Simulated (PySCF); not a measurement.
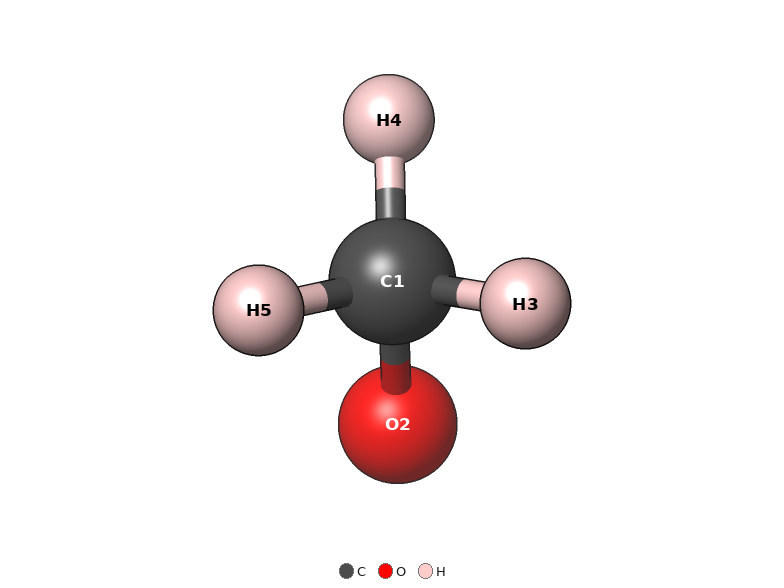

Charge 0, doublet. Computed geometry: PBE0-D3(BJ)/def2-SVP optimisation. No frequency run is at hand to confirm it as a minimum. Method: UHF, IGLO-III on C O, pcH-1 on H, non-relativistic (PySCF 2.14.0).

Give the isotropic hyperfine couplings (Fermi-contact term alone) of C1, O2, H3, H4, H5.

```csv
atom,isotope,a_iso (MHz)
C1,13C,−69.6
O2,17O,−115.5
H3,1H,154.1
H4,1H,−1.6
H5,1H,147.7
```

The run warned: orbitally degenerate or nearly so: second-order g, spin-orbit hyperfine and D do not apply.

Timing: the PySCF run behind this (5 atoms in its input) took 3.2 s on one thread (processor not recorded).
